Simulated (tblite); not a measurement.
**Molecular dynamics of C4H11NSi**

System: C4H11NSi.
Method: GFN2-xTB Langevin dynamics, gas phase (tblite 0.8.0).

It belongs to a series of runs on one base structure; here: constitutional isomer.

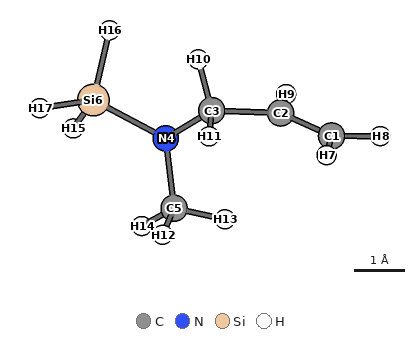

Figure 1. The structure as given in the input (ball-and-stick view, seen at a tilt; atoms are numbered from 1 in the order of the input).

## Results in brief

| quantity | value |
| --- | --- |
| outcome | finished |
| mean temperature over the second half | 438 K |
| trajectory | 41 frames kept, 1000 fs |
| hardware | 1 CPU thread, shared host |
| wall time | 38 s |
| peak memory | 0.19 GiB |

## The input
```
{"job": {"kind": "md", "xc": "GFN2-xTB", "basis": "xTB", "temperature": 400, "steps": 2000, "every": 50}, "charge": 0, "multiplicity": 1}
C      2.723261    -0.587122     0.210140
C      1.682591     0.165500    -0.091982
C      0.493765     0.376669     0.798843
N     -0.745305     0.154600     0.085987
C     -0.932056    -1.228345    -0.274970
Si    -2.067323     1.245427     0.187811
H      2.785795    -1.115664     1.148102
H      3.561827    -0.700409    -0.456172
H      1.627704     0.686430    -1.038808
H      0.503044     1.410845     1.154128
H      0.563047    -0.284047     1.675888
H     -1.045308    -1.866267     0.611091
H     -0.069340    -1.587641    -0.842019
H     -1.823083    -1.330653    -0.888807
H     -2.893019     0.972780    -0.988006
H     -1.471600     2.581072     0.166354
H     -2.901000     1.118856     1.398090
```

The first line tells a small driver script what to run in tblite; the rest is the geometry in Å.

Command:
```bash
OMP_NUM_THREADS=1 python <driver script> task.json out
```

## Output
```
t/fs     T/K      E/eV
    0.0   345.3   -511.91268
   25.0   243.0   -511.29599
   50.0   347.0   -511.17588
   75.0   330.7   -511.28672
  100.0   344.3   -511.21898
  125.0   459.1   -511.12484
  150.0   360.2   -510.94490
  175.0   322.4   -511.20585
  200.0   327.5   -511.16783
  225.0   233.2   -511.25858
  250.0   249.5   -511.28267
  275.0   301.0   -511.21098
  300.0   390.7   -511.29593
  325.0   474.1   -511.34172
  350.0   388.1   -510.92981
  375.0   465.2   -511.05791
  400.0   422.7   -511.08377
  425.0   451.5   -511.21362
  450.0   361.9   -511.24445
  475.0   395.3   -511.42038
  500.0   301.0   -511.31767
  525.0   348.5   -511.25723
  550.0   402.9   -511.15488
  575.0   428.4   -510.87990
  600.0   459.8   -511.01439
  625.0   505.5   -510.92992
  650.0   541.2   -511.10571
  675.0   586.9   -511.09606
  700.0   572.1   -511.18121
  725.0   328.0   -510.75726
  750.0   551.5   -511.26005
  775.0   372.8   -510.98893
  800.0   524.8   -511.08932
  825.0   477.9   -510.82454
  850.0   491.4   -510.86184
  875.0   407.7   -511.07814
  900.0   405.7   -511.06393
  925.0   404.7   -511.09243
  950.0   326.0   -510.87424
  975.0   324.2   -510.94731
 1000.0   431.9   -510.99641
```

## Trajectory as extended XYZ (Å, eV, eV/Å), 13 of the 41 frames kept, from step=0 to step=40
```
17
Properties=species:S:1:pos:R:3:forces:R:3 step=0 time_fs=0.0 energy=-511.91268 temperature=345.3
C     2.7233   -0.5871    0.2101    0.0002   0.0009  -0.0006
C     1.6826    0.1655   -0.0920    0.0014   0.0012   0.0012
C     0.4938    0.3767    0.7988    0.0020  -0.0015  -0.0002
N    -0.7453    0.1546    0.0860   -0.0003  -0.0001  -0.0003
C    -0.9321   -1.2283   -0.2750   -0.0011  -0.0011  -0.0016
Si   -2.0673    1.2454    0.1878   -0.0020   0.0021   0.0063
H     2.7858   -1.1157    1.1481   -0.0006   0.0021  -0.0042
H     3.5618   -0.7004   -0.4562   -0.0038  -0.0005   0.0012
H     1.6277    0.6864   -1.0388    0.0030  -0.0013   0.0016
H     0.5030    1.4108    1.1541   -0.0011  -0.0012  -0.0006
H     0.5630   -0.2840    1.6759    0.0007   0.0012   0.0029
H    -1.0453   -1.8663    0.6111   -0.0004  -0.0020   0.0029
H    -0.0693   -1.5876   -0.8420    0.0048  -0.0001  -0.0010
H    -1.8231   -1.3307   -0.8888   -0.0058   0.0029  -0.0001
H    -2.8930    0.9728   -0.9880    0.0002  -0.0018   0.0010
H    -1.4716    2.5811    0.1664    0.0015   0.0021  -0.0019
H    -2.9010    1.1189    1.3981    0.0012  -0.0029  -0.0066
17
Properties=species:S:1:pos:R:3:forces:R:3 step=3 time_fs=75.0 energy=-511.28672 temperature=330.7
C     2.5952   -0.8385    0.1937   -0.2715   0.1933  -1.0334
C     1.7761    0.2055   -0.0011   -0.0012  -0.9039   0.7085
C     0.4598    0.4387    0.7457    0.4707  -0.2729  -1.2554
N    -0.7220    0.2950   -0.1241    0.6429  -1.3546  -0.6239
C    -0.8559   -1.1495   -0.4996    0.0376   0.9330  -0.6872
Si   -2.0834    1.2349    0.3784   -0.1518  -1.8552   0.2829
H     2.3409   -1.6660    0.8493    0.0771   0.3483   0.0570
H     3.4905   -1.0340   -0.4493   -0.8785   0.4847   0.7931
H     2.0130    0.9585   -0.7109    0.2234   0.4261  -0.4788
H     0.4341    1.4551    1.1446    0.1490  -0.2711   0.1937
H     0.4091   -0.3468    1.4793   -0.0914  -0.0269   0.9422
H    -1.3468   -1.6301    0.3338    0.2335  -0.6726   0.2265
H     0.1814   -1.5373   -0.7099   -1.2531   0.1936   0.2099
H    -1.5269   -1.3293   -1.3962    0.9040   0.6099   0.8692
H    -3.2466    0.7495   -0.3622    0.0205   0.0211   0.1708
H    -1.6426    2.4818   -0.0341    0.3482   1.9496  -0.3833
H    -2.1243    1.0640    1.8415   -0.4593   0.1975   0.0082
17
Properties=species:S:1:pos:R:3:forces:R:3 step=7 time_fs=175.0 energy=-511.20585 temperature=322.4
C     2.6233   -0.8271    0.0400   -0.5965   1.8051  -0.5322
C     1.6678    0.1351    0.0905    1.2372  -2.4284  -0.1446
C     0.4089    0.0197    0.8907    0.4605   1.2994   0.7614
N    -0.7430    0.2745    0.0015    1.8220  -1.3322   1.6519
C    -0.8728   -0.8318   -0.8726   -1.0213  -0.8455  -2.3609
Si   -1.9964    1.2873    0.4863   -1.7596   1.7075  -0.2137
H     2.6322   -1.7407    0.5939   -0.1743  -0.0555   0.3406
H     3.5043   -0.6596   -0.5884   -0.4346  -0.1655   0.2582
H     1.7221    0.9218   -0.6269    0.0124   0.5952   0.0024
H     0.4202    0.8678    1.6104   -0.0053  -0.2894  -0.1336
H     0.4948   -0.9094    1.5439   -0.8400   0.6456  -1.0227
H    -0.1612   -1.6446   -0.6258   -0.5979   0.4304  -0.0967
H    -0.6480   -0.5087   -1.9454   -0.0722  -0.3578   1.0107
H    -1.9315   -1.2377   -0.9347    1.1254   0.2504   0.2826
H    -2.9327    1.2387   -0.6957    0.5467   0.1721   0.3253
H    -1.5926    2.7425    0.8507    0.0431  -1.2179  -0.3896
H    -2.9409    0.9277    1.5573    0.2545  -0.2133   0.2610
17
Properties=species:S:1:pos:R:3:forces:R:3 step=10 time_fs=250.0 energy=-511.28267 temperature=249.5
C     2.6038   -0.8732   -0.1604    0.5706  -0.6230  -0.1989
C     1.8003    0.1188    0.1119   -0.9050   2.2355  -1.7282
C     0.4692    0.1178    0.8283    0.8351  -0.1185  -0.5229
N    -0.7564    0.2499    0.0296    1.3965  -0.4933   0.2861
C    -1.0965   -0.9275   -0.7929   -0.4292   1.3332   0.9868
Si   -1.9597    1.3187    0.5257   -1.5805   1.2335   1.0660
H     2.3648   -1.8713    0.1734    0.3326  -0.0826   0.0582
H     3.5305   -0.7009   -0.7209   -0.5332  -0.3232   0.3647
H     2.0062    1.0864   -0.3894    0.0837  -0.3764   0.5408
H     0.5964    0.9089    1.5803   -0.6639  -0.2422  -0.1063
H     0.5029   -0.8586    1.2564   -0.5959  -0.8384   1.1033
H    -0.5818   -1.7863   -0.3642   -0.3524  -0.2053  -0.1840
H    -0.7201   -0.7157   -1.7898   -0.2747  -0.3662  -0.2538
H    -2.2165   -0.9837   -0.7215    1.1802  -0.4976  -0.5459
H    -2.7830    1.7628   -0.6111    0.1380  -0.2773  -0.0422
H    -1.4399    2.5726    1.1289    0.2085  -0.4448  -0.1713
H    -2.9455    0.8075    1.6019    0.5897   0.0865  -0.6525
17
Properties=species:S:1:pos:R:3:forces:R:3 step=13 time_fs=325.0 energy=-511.34172 temperature=474.1
C     2.4984   -0.7106   -0.5453    0.5658   1.6874  -1.6045
C     1.7121    0.2466   -0.0852   -0.6257   0.8597   0.1392
C     0.5348    0.1192    0.9175    1.2674  -0.6194  -2.0140
N    -0.7203    0.1156    0.1651   -0.8873   1.5007   0.8138
C    -1.0322   -0.9175   -0.7911    0.0231  -1.6639   0.6859
Si   -1.9586    1.2431    0.6983    0.9937   0.6470   0.1401
H     2.4615   -1.7113   -0.2726   -0.1727  -1.3594   0.6238
H     3.2193   -0.5038   -1.3901   -0.7407  -0.1112   1.1751
H     1.8066    1.2845   -0.4640   -0.0032  -0.7882   0.1288
H     0.6501    0.9370    1.6087   -0.5909   0.3870   0.1034
H     0.6963   -0.7940    1.4563   -0.1909  -0.8103   0.4526
H    -1.8850   -1.5797   -0.4399    0.7493   0.5732  -0.0889
H    -0.1627   -1.5991   -0.9208   -0.3909   0.4901   0.0533
H    -1.3425   -0.5859   -1.7777    0.2016   0.5421   0.0193
H    -2.9832    1.3441   -0.2983   -0.4399  -0.3114  -0.4354
H    -1.4391    2.6799    0.7321    0.0452  -0.8212   0.0739
H    -2.5538    1.0330    2.0442    0.1961  -0.2023  -0.2664
17
Properties=species:S:1:pos:R:3:forces:R:3 step=17 time_fs=425.0 energy=-511.21362 temperature=451.5
C     2.4450   -0.3147   -0.7487    0.2099   3.3177   0.1725
C     1.4325    0.3351   -0.1333    0.4299  -0.9772  -1.2265
C     0.5164   -0.3524    0.8323    0.1172   0.1648   0.1645
N    -0.8807   -0.2136    0.4551   -0.1546   0.2905   0.4768
C    -1.1359   -0.7401   -0.8536   -1.1091   0.2265  -1.1829
Si   -1.6974    1.2903    0.7530   -0.0825   0.3171   1.2738
H     2.8443   -1.2079   -0.3333   -0.0059  -0.5090  -0.2339
H     3.1279    0.3260   -1.4183   -1.0683  -1.3884   0.8376
H     1.0239    1.3167   -0.4311    0.6985  -0.5529  -0.0007
H     0.7211    0.1218    1.7931   -0.4789   0.0881   0.2989
H     0.7822   -1.4048    0.9535   -0.0922  -0.1698  -0.1983
H    -2.1687   -0.4449   -1.2125    0.9288  -0.6872   0.6243
H    -0.9813   -1.8119   -1.0262   -0.1241   0.0895   0.6722
H    -0.4847   -0.2386   -1.5383    0.6551   0.2125  -0.8988
H    -2.9950    1.1383    0.1003    0.0797   0.2076  -0.2204
H    -0.9349    2.5766    0.3536   -0.6224  -0.8444   0.3022
H    -2.0977    1.2291    2.2372    0.6188   0.2145  -0.8614
17
Properties=species:S:1:pos:R:3:forces:R:3 step=20 time_fs=500.0 energy=-511.31767 temperature=301.0
C     2.4813   -0.1042   -0.7371   -0.0323   1.4908   0.9280
C     1.5505    0.4814    0.0599    0.4073  -0.8247  -1.1659
C     0.5145   -0.3414    0.7925    0.5632   0.2305   0.1223
N    -0.8222   -0.1481    0.2391    0.1945   1.1220   0.7446
C    -1.1529   -0.8486   -0.9748    0.2503  -0.6214   0.5073
Si   -1.7695    1.1814    0.8273   -0.4137  -1.7465   0.8915
H     2.6346   -1.1974   -0.7685   -0.3372   0.9033   0.0266
H     3.2757    0.5005   -1.2552   -1.0521  -0.6897   0.4916
H     1.2873    1.5527    0.2023    0.8980  -0.7696  -0.5915
H     0.6752   -0.0193    1.8762   -1.0297  -0.5037  -1.0516
H     0.7544   -1.3967    0.6911    0.0809  -0.2906   0.1803
H    -2.1670   -0.5941   -1.2133   -0.2366   0.5904  -0.6052
H    -1.2606   -1.8962   -0.7017    0.5122  -0.5958  -0.1785
H    -0.4519   -0.7526   -1.8309   -0.3803   0.2140   0.5577
H    -3.0860    1.0388    0.1790    0.1006  -0.0259   0.1473
H    -1.3327    2.4934    0.4936    0.4283   0.9081  -0.0019
H    -1.8364    0.7980    2.3271    0.0464   0.6086  -1.0026
17
Properties=species:S:1:pos:R:3:forces:R:3 step=23 time_fs=575.0 energy=-510.87990 temperature=428.4
C     2.3076   -0.0950   -0.8715   -0.2677   2.0733   0.9023
C     1.6456    0.3305    0.2565   -0.2307  -2.0431  -2.5959
C     0.4518   -0.4926    0.7903    1.2329  -0.1875   0.1484
N    -0.7964   -0.1546    0.1822   -1.3664   0.9392   2.0041
C    -0.7957   -0.1536   -1.2392    0.2002  -1.7178  -0.2449
Si   -1.8850    0.9456    0.9968    0.1046   1.1116  -0.7122
H     2.2325   -1.0585   -1.3678   -0.0667   0.1644   0.6023
H     2.9536    0.6336   -1.4691   -0.7384  -1.0473   1.1648
H     1.6856    1.3389    0.5345    0.3028   1.0543   0.4947
H     0.3155   -0.5097    1.9081    0.4070   0.1374  -1.1091
H     0.6738   -1.4718    0.3907    0.1688  -0.9802   0.4808
H    -1.7705   -0.4218   -1.7033    0.5688   0.0213   0.5742
H     0.0005   -0.8952   -1.5037   -0.8645   0.5514  -0.4561
H    -0.5260    0.8130   -1.5392    0.4979   1.2948  -1.1596
H    -3.1740    0.5838    0.4312   -0.2844  -0.1808   0.0630
H    -1.6545    2.3841    0.3126   -0.0772  -1.0191   0.8930
H    -1.9668    0.9998    2.5145    0.4129  -0.1721  -1.0499
17
Properties=species:S:1:pos:R:3:forces:R:3 step=27 time_fs=675.0 energy=-511.09606 temperature=586.9
C     2.6346   -0.3073   -0.4236   -1.7396  -0.4496   0.0299
C     1.6396   -0.0045    0.4433    1.1871  -1.6592  -3.7823
C     0.3222   -0.6995    0.3041   -0.5457  -0.9311   1.3732
N    -0.8611    0.0729   -0.0213    0.1105   0.6544  -0.0152
C    -1.0815    0.3430   -1.4679   -0.9854   0.2350   1.7919
Si   -1.8138    0.9664    1.1002    1.6066   0.3892   0.5762
H     2.3337   -1.0129   -1.2305    0.8295   0.3235   0.7347
H     3.6501    0.0579   -0.4233   -0.3066   0.0990   0.0932
H     1.7323    0.8154    1.0310    0.0683   1.7841   2.1128
H     0.2560   -1.2712    1.3117   -0.6502   0.9478  -1.1026
H     0.3091   -1.4944   -0.4334    0.6343  -0.2536  -0.3456
H    -1.7863    1.2702   -1.4640    1.4446  -1.6709  -0.7130
H    -1.5592   -0.5596   -1.8655   -0.3714   0.3273  -0.2333
H    -0.1354    0.4247   -1.9801    0.1149   0.7161  -0.1358
H    -3.1793    0.6720    0.8908   -1.1412  -0.0905  -0.2955
H    -1.5188    2.4508    1.0293   -0.2270  -0.5962   0.0421
H    -1.4119    0.4129    2.4062   -0.0289   0.1748  -0.1307
17
Properties=species:S:1:pos:R:3:forces:R:3 step=30 time_fs=750.0 energy=-511.26005 temperature=551.5
C     2.7016   -0.3423   -0.2671    0.1438  -0.1476  -0.1047
C     1.5733   -0.0752    0.3466   -1.2156  -0.4190  -0.5536
C     0.2238   -0.7047   -0.0935    1.0856   0.9036   1.0432
N    -0.8661    0.2336   -0.0773    0.0719  -0.5980  -2.2731
C    -1.3846    0.4383   -1.4139   -0.5378  -0.8099  -0.1923
Si   -1.6273    0.8959    1.2596    0.7501   0.7229   1.2272
H     2.7381   -1.0238   -1.0933    0.0428  -0.1454  -0.2077
H     3.6382    0.0714    0.0400    0.2442   0.1488   0.0917
H     1.5448    0.6237    1.1691   -0.2534  -0.0970   0.0112
H    -0.0512   -1.4437    0.6192    0.1868  -1.0194   0.9398
H     0.2983   -1.2095   -1.0557    0.3512   0.1302   0.0373
H    -1.0274    1.3225   -1.9151   -0.3947   0.9946   0.2870
H    -2.5034    0.2879   -1.4711    1.1474   0.5380   0.0482
H    -0.9073   -0.3223   -2.0230   -0.4976  -0.4458  -0.4121
H    -3.0299    1.0671    1.0508   -0.7813  -0.1554  -0.0470
H    -1.0700    2.2755    1.2453   -0.1216  -0.0245   0.4924
H    -1.2339    0.0376    2.4219   -0.2218   0.4239  -0.3876
17
Properties=species:S:1:pos:R:3:forces:R:3 step=33 time_fs=825.0 energy=-510.82454 temperature=477.9
C     2.5320    0.1505   -0.2257    2.3308  -1.1527  -2.7917
C     1.3967    0.1053    0.3607   -2.7524  -0.9271   3.0520
C     0.2983   -0.9333    0.0215   -1.7596   3.2240   1.9337
N    -0.9513   -0.0004   -0.1216    1.4649  -1.6450  -0.8511
C    -1.0970    0.4153   -1.4960    1.0973   0.2715  -0.2177
Si   -1.6117    0.8014    1.2289    0.5478  -2.3864   0.5237
H     2.6549   -0.7118   -0.9368    0.3744   1.1586   0.1505
H     3.3223    0.8999   -0.2597   -0.4219  -0.3645   0.5445
H     1.1673    0.6785    1.2993    0.0177  -0.1621  -1.3055
H    -0.0352   -1.5690    0.8841    0.9226   0.2123  -0.9708
H     0.4615   -1.3846   -0.9278    0.0781  -0.6635  -0.2577
H    -0.0746    0.6956   -1.8909   -0.9119  -0.2306   0.1008
H    -1.7282    1.2732   -1.6288   -0.2758   0.5414   0.3565
H    -1.5407   -0.3472   -2.1386    0.2227  -0.3944   0.1019
H    -3.0138    0.7346    1.0558   -1.1827  -0.2488  -0.0590
H    -1.3568    2.1214    1.4807    0.7101   2.7355   0.2599
H    -1.0048    0.1363    2.4432   -0.4621   0.0320  -0.5700
17
Properties=species:S:1:pos:R:3:forces:R:3 step=37 time_fs=925.0 energy=-511.09243 temperature=404.7
C     2.6531    0.3386   -0.1180    2.8397   0.4357  -2.8948
C     1.5917   -0.0231    0.4594   -4.0614   0.0888   2.3223
C     0.3822   -0.7089   -0.1249   -0.4845  -0.2480   0.3766
N    -0.8797    0.0842   -0.1479    1.9243  -1.1372  -1.3657
C    -1.1279    0.6597   -1.4603    0.3282  -0.1976   1.0551
Si   -1.8002    0.5117    1.2133   -0.3528   0.0037  -0.3512
H     2.9088   -0.0131   -1.1079    0.1595   0.2598  -0.0991
H     3.2698    1.0364    0.3654    1.2138   0.3399   0.2790
H     1.5193    0.4057    1.4738   -0.8383  -0.5232  -0.2882
H     0.2390   -1.6043    0.4551   -0.5088  -0.4461   0.8300
H     0.5708   -1.1426   -1.1096    0.1987   0.6206  -0.3349
H    -0.4468    1.4191   -1.7870    0.7276   0.7808   0.3371
H    -2.0967    1.0759   -1.4314   -1.0798   0.3950  -0.1842
H    -1.0456   -0.0817   -2.2100   -0.2651  -1.1056  -0.7967
H    -3.1635    0.8068    0.7797   -0.2645  -0.2336  -0.0538
H    -1.2731    1.8144    1.4325    0.3111   1.0370   0.9743
H    -1.7675   -0.5520    2.1909    0.1525  -0.0702   0.1943
17
Properties=species:S:1:pos:R:3:forces:R:3 step=40 time_fs=1000.0 energy=-510.99641 temperature=431.9
C     2.7167    0.2970    0.0214    0.3891  -2.4310  -1.1487
C     1.4201    0.4370    0.1966    0.4718   1.5236   0.2276
C     0.3744   -0.6232   -0.1575    0.3915   0.8479   2.0010
N    -0.9641   -0.1186   -0.2373   -0.8704   1.1055  -0.3242
C    -1.1649    0.7504   -1.4427    0.9594  -1.2657   0.0751
Si   -1.7154    0.3501    1.2887    0.6157  -0.8595  -0.4710
H     2.9112   -0.7328   -0.4244    0.9228   1.5439   0.4529
H     3.4965    1.0302    0.2527   -0.5106  -0.7389  -0.1538
H     1.2706    1.4262    0.6792   -1.4366  -0.8478  -0.3673
H     0.4349   -1.2977    0.7228   -0.2887   0.0301  -0.2421
H     0.6153   -1.2414   -0.9990    0.3711   0.0732  -0.7693
H    -0.7762    1.7348   -1.2349    0.0573   0.4950  -0.0198
H    -2.2296    0.8449   -1.7449    0.8258  -0.4210   0.2687
H    -0.4885    0.3194   -2.2638   -1.3065   0.4792   0.8209
H    -3.0676    0.6566    0.9349   -0.7860  -0.2038  -0.2417
H    -1.3950    1.6598    1.9274    0.4310  -0.4428   0.0950
H    -1.4628   -0.9703    2.0251   -0.2368   1.1121  -0.2034
```

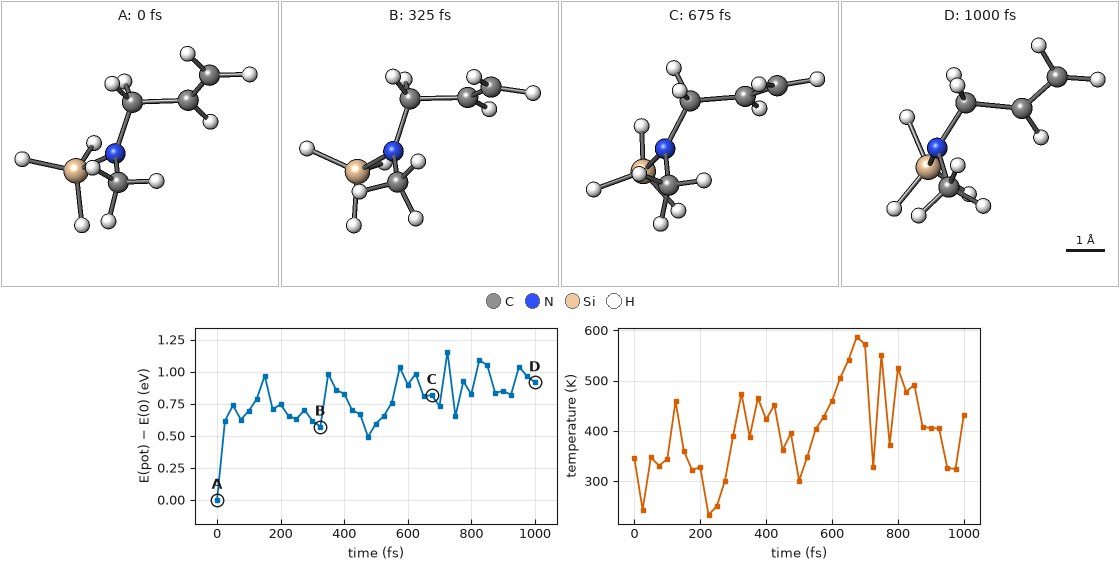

Figure 2. Frames of the molecular dynamics (ball-and-stick, seen at a tilt) above the curves, on which the letters mark them. The trajectory kept here has 41 frames over 1000 fs. The temperature starts at 345 K, ranges from 233 to 587 K and averages 438 K over the second half. The potential energy ends 0.916 eV above its first value. After an unweighted best fit of the last frame on the first, the root-mean-square displacement is 1.15 Å, and H13 has moved furthest (2.19 Å).
